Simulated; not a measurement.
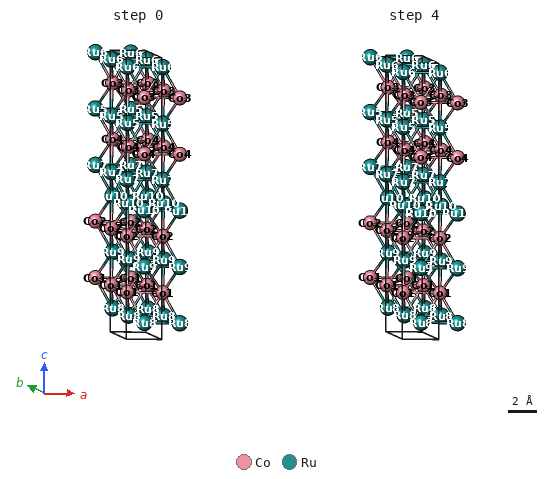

The structure of solid Co₂Ru₃ (a generated structure, set up in P6_3/mmc) (coarse preliminary run) before (left) and after (right) a relaxation, at one scale.

Style: ball-and-stick. Shown: the cell of the calculation, repeated 2 × 3 × 1 with one cell outlined, slightly off an axis.

All numbers below come from an electronic-structure code, DFT PBE, scalar-relativistic, plane waves, PAW. Settings: plane-wave cutoff 420 eV; k-point mesh 6 × 6 × 1; occupations gaussian; smearing width 0.1 eV; collinear spin; cell and atoms relaxed; force threshold 0.04 eV/Å; at most 70 steps.

What changed between the two?

The energy falls by 57.6 meV per atom in 3 accepted moves (4 points after the start). The largest force component goes from 0.69 to 0.0062 eV/Å. Pressure: 15.40 GPa at the start and 0.10 GPa at the end. At 1 point the geometry stayed and the basis and grid were re-selected for the new cell (energy shift of 0.6 meV per atom at most each time). The largest moves relative to the cell, 0.030 Å, are those of Ru6, Ru7, Ru8 and Ru10. Ru10 goes along −c. By element the largest moves are Ru 0.030 Å, Co 0.019 Å. The drawn cell changes as follows: a = b 2.584 → 2.668 Å (+3.3 %), c 21.108 → 20.692 Å (−2.0 %); the volume changes by +4.5 %. Near-neighbour distances that change, for instance: Ru10–Ru10 2.584 → 2.668 Å, Co1–Co1 2.584 → 2.668 Å, Ru6–Ru8 2.585 → 2.628 Å, Co1–Ru9 2.585 → 2.564 Å. The space group stays P6_3/mmc (No. 194).

Limits of the set-up: the k-point mesh is coarse for a cell with partly filled bands.

Run time: the PBE cell relaxation behind this (10 atoms in its input) needed 5 min of wall time on one thread of AMD EPYC (Zen 3), with a peak memory of 0.55 GiB. The command was `dft run input.yaml --threads 1 --pin off --max-ram 2560MiB --backend cpu --events-out ev --progress --plain --runs-dir out`. The host was shared with other jobs. The program was a development build.
